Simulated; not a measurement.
# What LaH3 (model cell, started as ReO3 type) distorts into, part 2 of 3

Aim: this structure of LaH3 (model cell, started as ReO3 type) is to be tested for unstable modes, and one is followed downhill.

DFT PBE, scalar-relativistic, plane waves, PAW.

So far, highest frequency on the path or at a solved wavevector (cm⁻¹): step 2 (response at finite wavevector) 1534. Also lowest frequency on the path (cm⁻¹): step 2 -254.

The structure was built from a prototype and need not be the compound's stable phase.

**6. Relaxing from the distorted cell**

Starting from the lowest point found, all atoms and the cell are let go, so that strain and other modes of the same symmetry can join in.

Contents of input.yaml:

```yaml
crystal:
  lattice:
    - [4.6307254112, 0.0, 0.0]
    - [0.0, 4.6307254112, 0.0]
    - [0.0, 0.0, 4.6307254112]
  atoms:
    - { symbol: La, position: [0.0, 0.0, 0.0] }
    - { symbol: H, position: [0.5, -0.0488636552, -0.0488636552] }
    - { symbol: H, position: [0.0, 0.5, 0.0488636552] }
    - { symbol: H, position: [0.0, 0.0488636552, 0.5] }
kpoints:
  mp_grid: { grid: [8, 8, 8] }
hamiltonian:
  xc: pbe
scf:
  occupations: { method: fixed }
output:
  forces: true
  stress: true
  eigenvalues: true
  write_density: true
  write_potential: true
  elf: true
  volumetric_format: npy
relax:
  adjacent_minimum: "off"
  f_tol: 0.002
  max_steps: 120
  cell: { stress_tol: 0.03 }
```

On the command line:

```sh
$ dft run input.yaml --threads 4 --pin off --max-ram 7168MiB --backend cpu --events-out ev --progress --plain --runs-dir out
```

Numbers of over 12 decimals in the logs are rounded to 6 here.

The log of the run:

```text
[...]
Crystal: 4 atoms, lattice volume = 99.300 Å³
Basis set: ecut = 420 eV, 1935 PW (Γ), exchange–correlation on 64×64×64 points (8 copies of the dense FFT grid, shifted against one another)
Bands: 11, of which v1, the nominal top of the filled ones, is band 7 counted from 1 (6 counted from 0)
Symmetry: 4 space group operations
[...]
k-points: 105 of 512 (time reversal used)
[...]
SCF iter   1: F=—  HF=-6298.253864 eV  |F-HF|=—  |Δ(HF+E_count)|=         —  Δρ=7.12e-3  dr2=5.59e-2  ethr=1.77e-3  ⟨swp⟩=3.1  Hψ=5511  notcnv=0  defer=14
[...]
SCF iter   7: F=-6298.238275 eV  HF=-6298.238275 eV  |F-HF|=2.18e-7  |Δ(HF+E_count)|=   4.74e-6  Δρ=4.11e-6  dr2=2.03e-8  ethr=7.14e-10  ⟨swp⟩=12.1  Hψ=9611  notcnv=0
SCF 1 converged in 7 iterations: F = -6298.238275 eV  dr2 = 2.03e-8
[...]
relax step   1: F+E_penalty+E_count = -6298.23827521 eV  Δ(F+E_penalty+E_count) = +0.000e0 eV  max|allowed force component| = 1.674e-2 eV/Å  Δτ_max = 0.0000 Å  P = -0.695 GPa  Ω = 99.300 Å³  (7 SCF iters, dr2 threshold 1.00e-7 eV, accepted)
Crystal: 4 atoms, lattice volume = 95.367 Å³
Basis set: ecut = 420 eV, 1859 PW (Γ), exchange–correlation on 64×64×64 points (8 copies of the dense FFT grid, shifted against one another)
[...]
iter 1 solved again at ethr=2.22e-4 eV; its pass at ethr=3.10e-3 eV (dr2=3.11e-2 eV) is discarded
[...]
SCF iter   6: F=-6298.255788 eV  HF=-6298.255787 eV  |F-HF|=7.59e-7  |Δ(HF+E_count)|=   6.72e-6  Δρ=8.67e-6  dr2=1.76e-7  ethr=2.86e-9  ⟨swp⟩=18.7  Hψ=16580  notcnv=0
the search or the solves at the SCF's close seem to have found levels that the self-consistency loop had missed (the run counts 1). By its estimate they hold under 1e-12 electrons; where the run keeps them, the occupations were computed again with them
SCF 2 converged in 6 iterations: F = -6298.255788 eV  dr2 = 1.76e-7
relax step   2: F+E_penalty+E_count = -6298.25578750 eV  Δ(F+E_penalty+E_count) = -1.751e-2 eV  max|allowed force component| = 4.783e-2 eV/Å  Δτ_max = 0.0839 Å  P = +0.035 GPa  Ω = 95.367 Å³  energy of the carried Pulay correction = +1.408e-3 eV  (6 SCF iters, dr2 threshold 4.00e-7 eV, accepted)
Crystal: 4 atoms, lattice volume = 92.431 Å³
Basis set: ecut = 420 eV, 1807 PW (Γ), exchange–correlation on 64×64×64 points (8 copies of the dense FFT grid, shifted against one another)
[...]
SCF iter   6: F=-6298.282714 eV  HF=-6298.282714 eV  |F-HF|=7.47e-9  |Δ(HF+E_count)|=   3.21e-7  Δρ=5.34e-6  dr2=2.18e-8  ethr=1.69e-9  ⟨swp⟩=18.6  Hψ=16960  notcnv=0
SCF 3 converged in 6 iterations: F = -6298.282714 eV  dr2 = 2.18e-8
relax step   3: F+E_penalty+E_count = -6298.28271367 eV  Δ(F+E_penalty+E_count) = -2.693e-2 eV  max|allowed force component| = 1.815e-2 eV/Å  Δτ_max = 0.1955 Å  P = -0.361 GPa  Ω = 92.431 Å³  energy of the carried Pulay correction = +2.496e-3 eV  (6 SCF iters, dr2 threshold 2.37e-7 eV, accepted)
[... from here on, the SCF cycles and remarks between the steps are left out ...]
relax step   4: F+E_penalty+E_count = -6298.32008551 eV  Δ(F+E_penalty+E_count) = -3.737e-2 eV  max|allowed force component| = 9.505e-2 eV/Å  Δτ_max = 0.1969 Å  P = -0.382 GPa  Ω = 87.673 Å³  energy of the carried Pulay correction = +4.333e-3 eV  (6 SCF iters, dr2 threshold 4.00e-7 eV, accepted)
relax step   5: F+E_penalty+E_count = -6298.37202478 eV  Δ(F+E_penalty+E_count) = -5.194e-2 eV  max|allowed force component| = 3.587e-2 eV/Å  Δτ_max = 0.0806 Å  P = -0.129 GPa  Ω = 83.992 Å³  energy of the carried Pulay correction = +5.821e-3 eV  (5 SCF iters, dr2 threshold 4.00e-7 eV, accepted)
relax step   6: F+E_penalty+E_count = -6298.44617729 eV  Δ(F+E_penalty+E_count) = -7.415e-2 eV  max|allowed force component| = 1.129e-1 eV/Å  Δτ_max = 0.0905 Å  P = -0.166 GPa  Ω = 80.716 Å³  energy of the carried Pulay correction = +7.196e-3 eV  (5 SCF iters, dr2 threshold 4.00e-7 eV, accepted)
relax step   7: F+E_penalty+E_count = -6298.56487329 eV  Δ(F+E_penalty+E_count) = -1.187e-1 eV  max|allowed force component| = 1.060e-1 eV/Å  Δτ_max = 0.1001 Å  P = -0.452 GPa  Ω = 77.277 Å³  energy of the carried Pulay correction = +8.694e-3 eV  (6 SCF iters, dr2 threshold 4.00e-7 eV, accepted)
relax step   8: F+E_penalty+E_count = -6298.72368698 eV  Δ(F+E_penalty+E_count) = -1.588e-1 eV  max|allowed force component| = 2.937e-1 eV/Å  Δτ_max = 0.0860 Å  P = -0.350 GPa  Ω = 73.587 Å³  energy of the carried Pulay correction = +1.037e-2 eV  (5 SCF iters, dr2 threshold 4.00e-7 eV, accepted)
relax step   9: F+E_penalty+E_count = -6298.93489584 eV  Δ(F+E_penalty+E_count) = -2.112e-1 eV  max|allowed force component| = 2.790e-1 eV/Å  Δτ_max = 0.1524 Å  P = -0.029 GPa  Ω = 69.810 Å³  energy of the carried Pulay correction = +1.216e-2 eV  (6 SCF iters, dr2 threshold 4.00e-7 eV, accepted)
relax step  10: F+E_penalty+E_count = -6299.05257979 eV  Δ(F+E_penalty+E_count) = -1.177e-1 eV  max|allowed force component| = 2.191e-1 eV/Å  Δτ_max = 0.1461 Å  P = +1.483 GPa  Ω = 66.700 Å³  energy of the carried Pulay correction = +1.369e-2 eV  (6 SCF iters, dr2 threshold 4.00e-7 eV, accepted)
relax step  11: F+E_penalty+E_count = -6299.08801539 eV  Δ(F+E_penalty+E_count) = -3.544e-2 eV  max|allowed force component| = 1.519e-1 eV/Å  Δτ_max = 0.2000 Å  P = +0.932 GPa  Ω = 65.980 Å³  energy of the carried Pulay correction = +1.406e-2 eV  (6 SCF iters, dr2 threshold 4.00e-7 eV, accepted)
relax step  12: F+E_penalty+E_count = -6299.06452225 eV  Δ(F+E_penalty+E_count) = +2.349e-2 eV  max|allowed force component| = 3.304e-1 eV/Å  Δτ_max = 0.1967 Å  P = -0.451 GPa  Ω = 67.243 Å³  energy of the carried Pulay correction = +1.342e-2 eV  (6 SCF iters, dr2 threshold 4.00e-7 eV, rejected (line search))
relax step  13: F+E_penalty+E_count = -6299.10538214 eV  Δ(F+E_penalty+E_count) = -1.737e-2 eV  max|allowed force component| = 8.446e-2 eV/Å  Δτ_max = 0.0958 Å  P = +0.206 GPa  Ω = 66.367 Å³  energy of the carried Pulay correction = +1.386e-2 eV  (9 SCF iters, accepted)
relax step  14: F+E_penalty+E_count = -6299.11447968 eV  Δ(F+E_penalty+E_count) = -9.098e-3 eV  max|allowed force component| = 5.551e-2 eV/Å  Δτ_max = 0.1000 Å  P = +0.067 GPa  Ω = 65.728 Å³  energy of the carried Pulay correction = +1.418e-2 eV  (5 SCF iters, dr2 threshold 4.00e-7 eV, accepted)
relax step  15: F+E_penalty+E_count = -6299.12120579 eV  Δ(F+E_penalty+E_count) = -6.726e-3 eV  max|allowed force component| = 1.982e-2 eV/Å  Δτ_max = 0.1459 Å  P = +0.009 GPa  Ω = 64.681 Å³  energy of the carried Pulay correction = +1.472e-2 eV  (6 SCF iters, dr2 threshold 1.93e-7 eV, accepted)
relax step  16: F+E_penalty+E_count = -6299.12151907 eV  Δ(F+E_penalty+E_count) = -3.133e-4 eV  max|allowed force component| = 1.368e-3 eV/Å  Δτ_max = 0.0180 Å  P = -0.003 GPa  Ω = 64.496 Å³  energy of the carried Pulay correction = +1.481e-2 eV  (5 SCF iters, dr2 threshold 2.46e-8 eV, accepted)
relax step  17: F+E_penalty+E_count = -6299.12155542 eV  Δ(F+E_penalty+E_count) = -3.635e-5 eV  max|allowed force component| = 4.185e-4 eV/Å  Δτ_max = 0.0043 Å  P = -0.001 GPa  Ω = 64.446 Å³  energy of the carried Pulay correction = +1.484e-2 eV  (5 SCF iters, dr2 threshold 2.58e-9 eV, accepted)
relax step  18: F+E_penalty+E_count = -6299.12025029 eV  Δ(F+E_penalty+E_count) = +1.305e-3 eV  max|allowed force component| = 5.958e-4 eV/Å  Δτ_max = 0.0000 Å  P = -0.020 GPa  Ω = 64.446 Å³  stress off target by 7.43e-2 GPa  SCF on the basis re-selected at this cell (its energy is not comparable with the rows above)  (6 SCF iters)
relax step  19: F+E_penalty+E_count = -6299.12034972 eV  Δ(F+E_penalty+E_count) = -9.943e-5 eV  max|allowed force component| = 3.459e-3 eV/Å  Δτ_max = 0.0077 Å  P = +0.037 GPa  Ω = 64.302 Å³  energy of the carried Pulay correction = +7.804e-5 eV  (5 SCF iters, dr2 threshold 1.38e-8 eV, accepted)
relax step  20: F+E_penalty+E_count = -6299.12034709 eV  Δ(F+E_penalty+E_count) = +2.630e-6 eV  max|allowed force component| = 2.435e-4 eV/Å  Δτ_max = 0.0014 Å  P = +0.002 GPa  Ω = 64.343 Å³  energy of the carried Pulay correction = +5.621e-5 eV  (4 SCF iters, dr2 threshold 1.49e-8 eV, accepted)
[...]
SCF iter   4: F=-6299.120295 eV  HF=-6299.120295 eV  |F-HF|=8.28e-11  |Δ(HF+E_count)|=   5.67e-9  Δρ=1.54e-7  dr2=6.36e-12  ethr=1.00e-12  ⟨swp⟩=6.9  Hψ=7680  notcnv=0
SCF 21 converged in 4 iterations: F = -6299.120295 eV  dr2 = 6.36e-12
relax step  21: F+E_penalty+E_count = -6299.12029469 eV  Δ(F+E_penalty+E_count) = +5.240e-5 eV  max|allowed force component| = 2.446e-4 eV/Å  Δτ_max = 0.0000 Å  P = +0.001 GPa  Ω = 64.343 Å³  stress off target by 2.18e-3 GPa  SCF on the basis re-selected at this cell (its energy is not comparable with the rows above)  (4 SCF iters)
[...]
SCF converged after 4 iterations
Free energy (F): -6299.120295 eV
[...]
Internal energy: -6299.120295 eV  (E = F + TS)
E sigma→0 (E₀):  -6299.120295 eV
Fermi energy:    4.443395 eV
[...]
--- Forces (eV/Å), atoms counted from 1 ---
  atom   1  La     0.00000000     0.00005281     0.00005281
  atom   2  H      0.00000000    -0.00007406    -0.00007406
  atom   3  H      0.00000000    -0.00022349     0.00024454
  atom   4  H     -0.00000000     0.00024454    -0.00022349
  max |Σ_I F_I| component: 2.06e-7 eV/Å
--- Stress (GPa, compression-positive) ---
        0.000199      -0.000000       0.000000
       -0.000000       0.001523      -0.000653
        0.000000      -0.000653       0.001523
  P = ⅓ Tr σ = 0.0011 GPa (0.011 kbar)
--- Band table (eV; the first three rows and the last of 105) ---
  k-point 0: bands = [... 3 lower, -10.5484, -0.1961, 1.8804, 4.3752, 6.8949, 7.0893, 7.3986, 7.4713]
  k-point 1: bands = [... 3 lower, -10.6012, 0.1120, 1.9627, 3.7991, 7.0910, 7.3890, 7.3931, 7.4536]
  k-point 2: bands = [... 3 lower, -10.6504, 0.8531, 2.1375, 3.0549, 7.3161, 7.3673, 7.3726, 7.5172]
  k-point 104: bands = [... 3 lower, -10.6318, 1.8068, 3.3872, 3.5193, 5.3263, 7.2983, 7.4624, 7.6152]
--- Relaxed structure (19 steps of the walk, 18 accepted, 2 SCFs on fresh bases) ---
  F+E_penalty+E_count = -6299.12029469 eV   max|allowed force component| = 2.446e-4 eV/Å   (the final SCF, on the basis selected at the relaxed cell)
  cell:  # Å, volume = 64.3431 Å³
    - [4.372760, 0, 0]
    - [0, 3.991937, -1.104999]
    - [0, -1.104999, 3.991937]
  atoms:
    - { symbol: La, position: [0, -0.074859, -0.074859] }
    - { symbol: H, position: [0.500000, -0.276644, -0.276644] }
    - { symbol: H, position: [0, 0.593883, 0.257620] }
    - { symbol: H, position: [0, 0.257620, 0.593883] }
```

Elapsed: 76 s, on 4 threads of Arm Neoverse V2, shared host; peak memory 0.55 GiB.

The steps of the relaxation:

| step | energy less that of the first step (eV) | largest force component (eV/Å) | pressure (GPa) | volume (Å³) |
| --- | --- | --- | --- | --- |
| 1 | 0.0000 | 0.0167 | -0.70 | 99.30 |
| 2 | -0.0175 | 0.0478 | 0.03 | 95.37 |
| 3 | -0.0444 | 0.0181 | -0.36 | 92.43 |
| 4 | -0.0818 | 0.0951 | -0.38 | 87.67 |
| 5 | -0.1337 | 0.0359 | -0.13 | 83.99 |
| 6 | -0.2079 | 0.1129 | -0.17 | 80.72 |
| 7 | -0.3266 | 0.1060 | -0.45 | 77.28 |
| 8 | -0.4854 | 0.2937 | -0.35 | 73.59 |
| 9 | -0.6966 | 0.2790 | -0.03 | 69.81 |
| 10 | -0.8143 | 0.2191 | 1.48 | 66.70 |
| 11 | -0.8497 | 0.1519 | 0.93 | 65.98 |
| 12 | -0.8262 | 0.3304 | -0.45 | 67.24 |
| 13 | -0.8671 | 0.0845 | 0.21 | 66.37 |
| 14 | -0.8762 | 0.0555 | 0.07 | 65.73 |
| 15 | -0.8829 | 0.0198 | 0.01 | 64.68 |
| 16 | -0.8832 | 0.0014 | 0.00 | 64.50 |
| 17 | -0.8833 | 0.0004 | 0.00 | 64.45 |
| 18* | -0.8820 | 0.0006 | -0.02 | 64.45 |
| 19 | -0.8821 | 0.0035 | 0.04 | 64.30 |
| 20 | -0.8821 | 0.0002 | 0.00 | 64.34 |
| 21* | -0.8820 | 0.0002 | 0.00 | 64.34 |

Relaxation steps marked * repeat the geometry before them on a plane-wave basis chosen anew for their cell, so energy and pressure can jump there. Relaxation step 12 was tried and not accepted.

The run keeps the 4 symmetry operations that it works with, so distortions that break them were not tested.

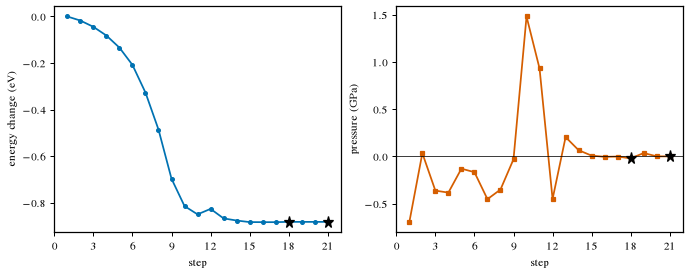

Energy and pressure along the relaxation. Stars mark steps on a basis chosen anew.

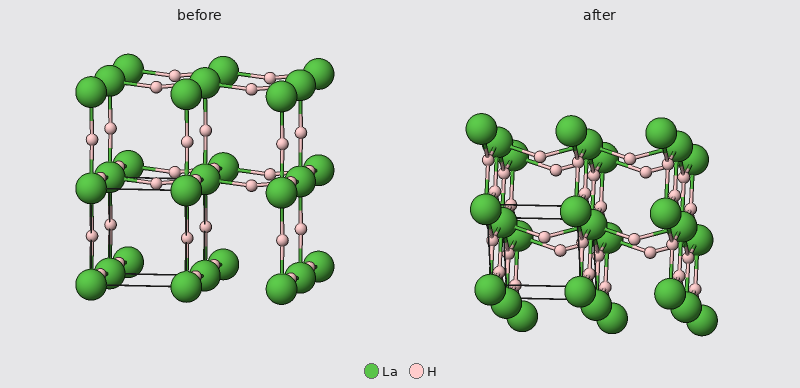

The structure before and after the relaxation, drawn at the same scale.

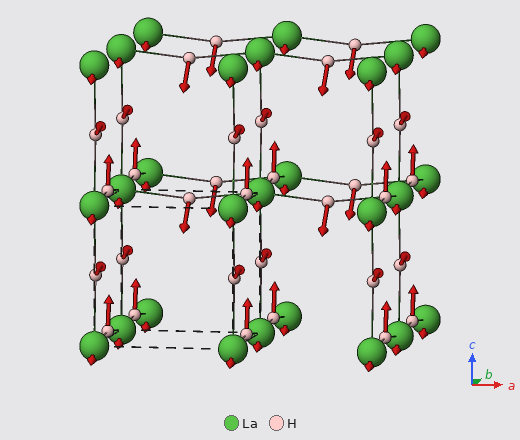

Displacements in the relaxation, exaggerated, measured against the changing cell; the longest in the cell stands for 0.93 Å. 2×2×2 cells are drawn. Some periodic images of atoms are drawn too.

| cell as run | before | after | change |
| --- | --- | --- | --- |
| a (Å) | 4.631 | 4.373 | -5.6 % |
| b (Å) | 4.631 | 4.142 | -10.6 % |
| c (Å) | 4.631 | 4.142 | -10.6 % |
| α (°) | 90.00 | 120.95 | +34.4 % |
| volume (Å³/atom) | 24.82 | 16.09 | -35.2 % |

The atoms that moved most (Å, as changes of fractional coordinates times the final cell):

| atom | dx | dy | dz | length |
| --- | --- | --- | --- | --- |
| H2 | 0.000 | -0.658 | -0.658 | 0.930 |
| H3 | 0.000 | 0.144 | 0.730 | 0.744 |
| H4 | 0.000 | 0.730 | 0.144 | 0.744 |
| La1 | 0.000 | -0.216 | -0.216 | 0.306 |

This step gave:

* pressure: 0.001082 GPa
* gap on the k-mesh: 0.8829 eV
* volume per atom: 16.09 Å³

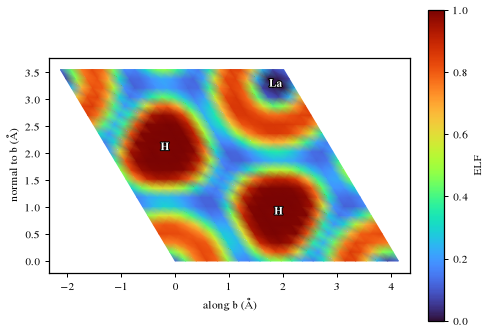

ELF in the bc plane at fractional x = 0.000, with atoms of La and H within 0.2 Å of it. It is the smooth field of the valence electrons, not physical close to the nuclei.

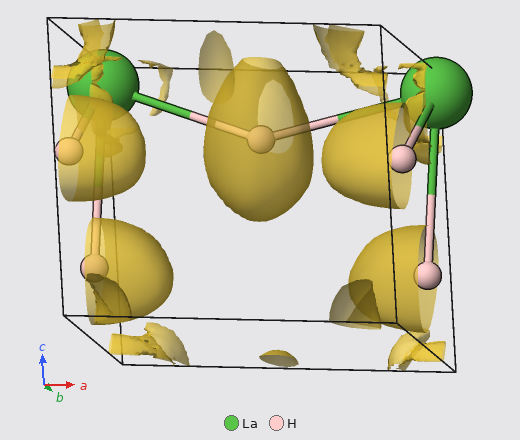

Surface of ELF = 0.85.

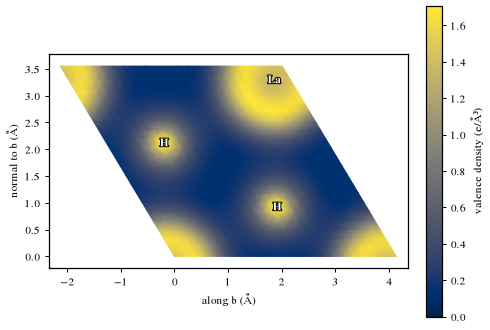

Valence density in the bc plane at fractional x = 0.000, with atoms of La and H within 0.2 Å of it. It is the smooth field of the valence electrons, not physical close to the nuclei.

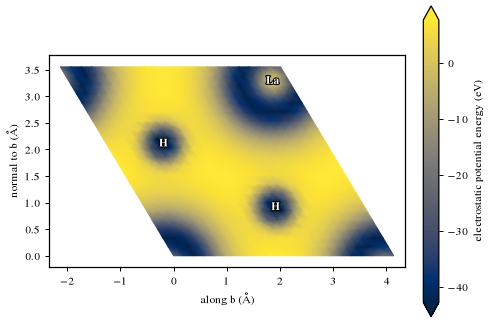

Electrostatic potential energy in the bc plane at fractional x = 0.000, with atoms of La and H within 0.2 Å of it. With pseudopotentials it is smooth inside the atoms' cores, unlike the true potential.

The distorted start has space group Amm2; the relaxation ends in Amm2.

**7. The new phase in its own primitive cell**

The relaxed structure is symmetrised, reduced to its primitive cell and relaxed tightly, as its phonons need.

Contents of input.yaml:

```yaml
crystal:
  lattice:
    - [4.3727598411, 0.0, 0.0]
    - [0.0, 3.6040780993, 2.0413730829]
    - [0.0, -3.6040780993, 2.0413730829]
  atoms:
    - { symbol: La, position: [0.0, 0.0748588461, 0.0748588461] }
    - { symbol: H, position: [0.5, 0.2766443264, 0.2766443264] }
    - { symbol: H, position: [0.0, 0.4061170759, 0.7423797516] }
    - { symbol: H, position: [0.0, 0.7423797516, 0.4061170759] }
kpoints:
  mp_grid: { grid: [6, 8, 8] }
hamiltonian:
  xc: pbe
scf:
  occupations: { method: fixed }
output:
  forces: true
  stress: true
  eigenvalues: true
relax:
  adjacent_minimum: "off"
  f_tol: 0.001
  max_steps: 60
  cell: { stress_tol: 0.01 }
```

The log of the run:

```text
[...]
Crystal: 4 atoms, lattice volume = 64.343 Å³
Basis set: ecut = 420 eV, 1225 PW (Γ), exchange–correlation on 60×60×60 points (8 copies of the dense FFT grid, shifted against one another)
Bands: 11, of which v1, the nominal top of the filled ones, is band 7 counted from 1 (6 counted from 0)
Symmetry: 4 space group operations
[...]
k-points: 84 of 384 (time reversal used)
[...]
--- Relaxed structure (1 steps of the walk, 1 accepted, 1 SCFs on fresh bases) ---
[...]
cell:  # Å, volume = 64.3431 Å³
    - [4.3727598411, 0.0, 0.0]
    - [0.0, 3.6040780993, 2.0413730829]
    - [0.0, -3.6040780993, 2.0413730829]
  atoms:
    - { symbol: La, position: [0.0, 0.074859, 0.074859] }
    - { symbol: H, position: [0.5, 0.276644, 0.276644] }
    - { symbol: H, position: [0.0, 0.4061170759, 0.7423797516] }
    - { symbol: H, position: [0.0, 0.7423797516, 0.4061170759] }
[key lines of the parts left out:]
SCF converged after 5 iterations
Free energy (F): -6299.120274 eV
Fermi energy:    4.443416 eV
P = ⅓ Tr σ = 0.0012 GPa (0.012 kbar)
```

Run time: 3.1 s. Hardware: 4 threads; peak memory 0.42 GiB; 12 s of CPU time.

Little changed from the start: no atom moved by 0.005 Å and no cell edge by 0.1 %.

This step gave:

```
pressure           : 0.001160 GPa
direct gap on mesh : 1.807 eV
```

The largest force component left is 0.34 meV/Å and the pressure is 0.001 GPa, within the tolerances set. The cell now holds 16.09 Å³/atom.

(Continued in part 3 of 3.)

[Logs are printed without paths, hosts, clocks, repeated set-up lines and the standing remarks that a program may print on its own settings, such as how far it seeks lower states.]

[Hosts, paths, dates, database ids (printed as entryN), source tags and the programs' standing remarks are cut or masked in the printed files.]
